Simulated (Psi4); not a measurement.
# B2H4F2 (SMILES [BH2-]1[F+][BH2-][F+]1) at HF/cc-pVDZ

Aim: the vertical singlet–triplet gap of B2H4F2 at HF/cc-pVDZ, from 2 runs. 

The results are computed with Psi4 1.11.

### Step 1. The structure to begin with

B2H4F2: 8 atoms, total charge 0, spin state singlet. As SMILES, `[BH2-]1[F+][BH2-][F+]1`. Geometry: relaxed at PBE0-D4/def2-TZVP.

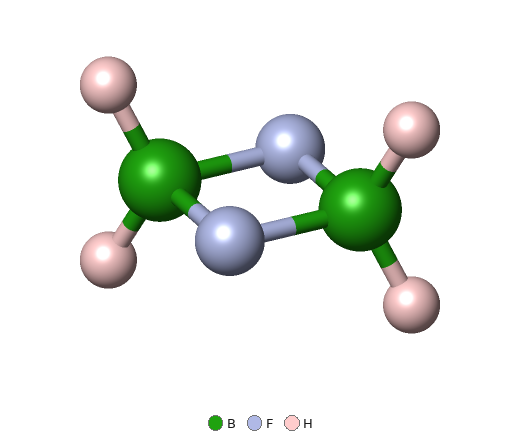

The structure, seen from a chosen angle (boron green, fluorine light blue, hydrogen pink).

### Step 2. Energy and forces at HF/cc-pVDZ

job.inp

```
memory 2.2 GB

molecule m {
  0 1
  B     -0.488000     0.947300    -0.293800
  F      0.637300     0.536000     0.670600
  B      0.488000    -0.947200     0.293900
  F     -0.636800    -0.535900    -0.671100
  H     -0.036000     1.557300    -1.210300
  H     -1.440200     1.308400     0.322000
  H      1.440200    -1.309100    -0.321600
  H      0.035400    -1.556800     1.210300
  symmetry c1
}

set {
  basis cc-pVDZ
  reference rhf
  puream true
  e_convergence 1e-09
  d_convergence 1e-08
  scf_type pk
}

result, w = gradient('hf', return_wfn=True)
oeprop(w, 'MAYER_INDICES', 'LOWDIN_CHARGES', 'MULLIKEN_CHARGES')
print_variables()
```

Run with:

```console
$ psi4 job.inp job.out -n 1
```

job.out:

```text
[...]
  Running in c1 symmetry.
[...]
  Nuclear repulsion =  118.500675990828697
[...]
  Multiplicity = 1
[...]
  Nalpha       = 16
  Nbeta        = 16
[...]
    Number of basis functions: 76
[...]
   @RHF iter   1:  -250.60587206470680   -9.07983e-01   3.03204e-03 DIIS/ADIIS
[...]
   @RHF iter  10:  -250.63418328180416   -5.68434e-13   2.40716e-09 DIIS
[...]
    Orbital Energies [Eh]
    ---------------------
    Doubly Occupied:
       1A    -26.364738     2A    -26.364690     3A     -7.697695
       4A     -7.697671     5A     -1.702226     6A     -1.641549
       7A     -0.864646     8A     -0.864627     9A     -0.779004
      10A     -0.775273    11A     -0.712202    12A     -0.684651
      13A     -0.635593    14A     -0.571636    15A     -0.516901
      16A     -0.480718
[...]
  @RHF Final Energy:  -250.63418328180416
   => Energetics <=
    Nuclear Repulsion Energy =            118.5006759908286966
    One-Electron Energy =                -581.5620730962732523
    Two-Electron Energy =                 212.4272138236403862
    Total Energy =                       -250.6341832818041553
[...]
 Multipole Moments:
 ------------------------------------------------------------------------------------
     Multipole            Electronic (a.u.)      Nuclear  (a.u.)        Total (a.u.)
 ------------------------------------------------------------------------------------
 L = 1.  Multiply by 2.5417464519 to convert [e a0] to [Debye]
 Dipole X            :          0.0009771           -0.0010280           -0.0000510
 Dipole Y            :          0.0006409           -0.0003753            0.0002657
 Dipole Z            :         -0.0005186            0.0007458            0.0002271
 Magnitude           :                                                    0.0003532
[...]
  -Total Gradient:
     Atom            X                  Y                   Z
    ------   -----------------  -----------------  -----------------
       1        0.009651902994    -0.018758089246     0.005845569797
       2       -0.002310638367    -0.001976553863    -0.002451206859
       3       -0.009687662917     0.018803501377    -0.005750332643
       4        0.002317001264     0.001955241771     0.002428738231
       5       -0.000392619826     0.000287738947     0.000129968154
       6        0.000058053161     0.000362866780    -0.000358021906
       7       -0.000035804955    -0.000384535726     0.000322453341
       8        0.000399768647    -0.000290170041    -0.000167168115
[...]
  Mulliken Charges: (a.u.)
   Center  Symbol    Alpha    Beta     Spin     Total
       1     B     2.25750  2.25750  0.00000  0.48499
       2     F     4.65284  4.65284  0.00000 -0.30567
       3     B     2.25752  2.25752  0.00000  0.48495
       4     F     4.65286  4.65286  0.00000 -0.30573
       5     H     0.54481  0.54481  0.00000 -0.08962
       6     H     0.54482  0.54482  0.00000 -0.08963
       7     H     0.54482  0.54482  0.00000 -0.08964
       8     H     0.54482  0.54482  0.00000 -0.08965
   Total alpha = 16.00000, Total beta = 16.00000, Total charge =  0.00000
[...]
```

Wall time 4.5 s (1 thread of Intel Xeon 6975P-C (Granite Rapids), shared host); peak memory 0.26 GiB.

### Step 3. The triplet, same level

b2f2h4.py

```python
import psi4

psi4.set_memory(2200000000)
psi4.set_num_threads(1)
psi4.core.set_output_file('run.log', False)

mol = psi4.geometry("""
0 3
B     -0.92218635     1.79013756    -0.55520154
F      1.20432246     1.01289320     1.26725034
B      0.92218635    -1.78994859     0.55539051
F     -1.20337760    -1.01270423    -1.26819520
H     -0.06803014     2.94287049    -2.28713553
H     -2.72158356     2.47251766     0.60849181
H      2.72158356    -2.47384047    -0.60773592
H      0.06689630    -2.94192563     2.28713553
units au
symmetry c1
no_reorient
no_com
""")

psi4.set_options({
    'basis': 'cc-pVDZ',
    'reference': 'uhf',
    'puream': True,
    'e_convergence': 1e-09,
    'd_convergence': 1e-08,
    'scf_type': 'pk',
    'maxiter': 100,
})

E, wfn = psi4.gradient("hf", return_wfn=True)
psi4.oeprop(wfn, "WIBERG_LOWDIN_INDICES", "DIPOLE", "MAYER_INDICES", title="HF")
print('gradient / Eh bohr^-1')
print(E.np.round(6))
print(f'energy = {wfn.energy():.10f} Eh')
for k, v in sorted(psi4.core.scalar_variables().items()):
    print(f'{k:45s} {v:18.10f}')
```

Run with:

```console
$ python b2f2h4.py
```

run.log:

```text
[...]
  Running in c1 symmetry.
[...]
  Nuclear repulsion =  118.500675984207220
[...]
  Multiplicity = 3
[...]
  Nalpha       = 17
  Nbeta        = 15
[...]
    Number of basis functions: 76
[...]
   @UHF iter   1:  -250.23712671310784   -5.39237e-01   2.77609e-03 ADIIS/DIIS
[...]
   @UHF iter  16:  -250.26742645086389   -1.39266e-12   6.08274e-09 DIIS
[...]
   @S^2 Observed:                2.016669239E+00
[...]
    Orbital Energies [Eh]
    ---------------------
    Alpha Occupied:
       1A    -26.399685     2A    -26.399657     3A     -7.705537
       4A     -7.705439     5A     -1.732298     6A     -1.673546
       7A     -0.890296     8A     -0.886867     9A     -0.814902
      10A     -0.795063    11A     -0.748069    12A     -0.708362
      13A     -0.697498    14A     -0.612346    15A     -0.578651
      16A     -0.541678    17A     -0.109580
    Alpha Virtual:
      18A      0.156251    19A      0.184780    20A      0.237143
      21A      0.266881    22A      0.270164    23A      0.311944
      24A      0.324277    25A      0.344343    26A      0.441513
[...]
  @UHF Final Energy:  -250.26742645086389
   => Energetics <=
    Nuclear Repulsion Energy =            118.5006759842072199
    One-Electron Energy =                -580.8158404502734129
    Two-Electron Energy =                 212.0477380152023272
    Total Energy =                       -250.2674264508638942
  UHF NO Occupations:
  HONO-2 :   15  A 1.9977955
  HONO-1 :   16  A 1.0000000
  HONO-0 :   17  A 1.0000000
  LUNO+0 :   18  A 0.0022045
  LUNO+1 :   19  A 0.0017227
[...]
  -Total Gradient:
     Atom            X                  Y                   Z
    ------   -----------------  -----------------  -----------------
       1        0.007762589437    -0.015010908346     0.004768570239
       2        0.012203399512     0.010365573947     0.012833421952
       3       -0.007822991706     0.014930865622    -0.004655815872
       4       -0.012205403864    -0.010307958681    -0.012892655505
       5       -0.000224120039    -0.015673886377     0.012724514878
       6        0.014994785613    -0.012984434460    -0.003876336802
       7       -0.014957900401     0.012988891260     0.003849543078
       8        0.000249641449     0.015691857035    -0.012751241968
[...]
 Multipole Moments:
 ------------------------------------------------------------------------------------
     Multipole            Electronic (a.u.)      Nuclear  (a.u.)        Total (a.u.)
 ------------------------------------------------------------------------------------
 L = 1.  Multiply by 2.5417464519 to convert [e a0] to [Debye]
 Dipole X            :         -0.0071970            0.0073699            0.0001729
 Dipole Y            :         -0.0029781            0.0022676           -0.0007104
 Dipole Z            :          0.0071063           -0.0068030            0.0003033
 Magnitude           :                                                    0.0007916
[...]
```

Standard output:

```text
gradient / Eh bohr^-1
[[ 0.007763 -0.015011  0.004769]
 [ 0.012203  0.010366  0.012833]
 [-0.007823  0.014931 -0.004656]
 [-0.012205 -0.010308 -0.012893]
 [-0.000224 -0.015674  0.012725]
 [ 0.014995 -0.012984 -0.003876]
 [-0.014958  0.012989  0.00385 ]
 [ 0.00025   0.015692 -0.012751]]
energy = -250.2674264509 Eh
CURRENT ENERGY                                   -250.2674264509
CURRENT REFERENCE ENERGY                         -250.2674264509
DD SOLVATION ENERGY                                 0.0000000000
HF KINETIC ENERGY                                 250.4698343770
HF POTENTIAL ENERGY                              -500.7372608279
HF TOTAL ENERGY                                  -250.2674264509
HF VIRIAL RATIO                                     1.9991918870
NUCLEAR REPULSION ENERGY                          118.5006759842
ONE-ELECTRON ENERGY                              -580.8158404503
PCM POLARIZATION ENERGY                             0.0000000000
PE ENERGY                                           0.0000000000
SCF ITERATION ENERGY                             -250.2674264509
SCF ITERATIONS                                     16.0000000000
SCF TOTAL ENERGY                                 -250.2674264509
TWO-ELECTRON ENERGY                               212.0477380152
```

Run time: 4.5 s. Hardware: 1 thread of Intel Xeon 6975P-C (Granite Rapids), shared host; peak memory 0.28 GiB.

### Step 4. Results

At HF/cc-pVDZ:

| quantity | value |
| --- | --- |
| singlet: total energy | -250.63418 Eh |
| singlet: dipole moment | 0.00 D |
| singlet: HOMO energy | -13.08 eV |
| singlet: LUMO energy | 4.19 eV |
| singlet: HOMO–LUMO gap | 17.27 eV |
| singlet: largest force on an atom | 1.127 eV/Å |
| triplet: total energy | -250.26743 Eh |
| triplet: dipole moment | 0.00 D |
| triplet: HOMO energy (highest over α and β) | -2.98 eV |
| triplet: ⟨S²⟩ | 2.017 |
| triplet: largest force on an atom | 1.056 eV/Å |
| vertical energy of the triplet above the singlet | 9.980 eV |

At this shape the triplet lies 9.98 eV (963 kJ/mol) above the singlet. The largest force (singlet) is 1.13 eV/Å: the shape isn't a stationary point for this species at this level. Mulliken charges (singlet) run from -0.31 on F4 to +0.48 on B1.
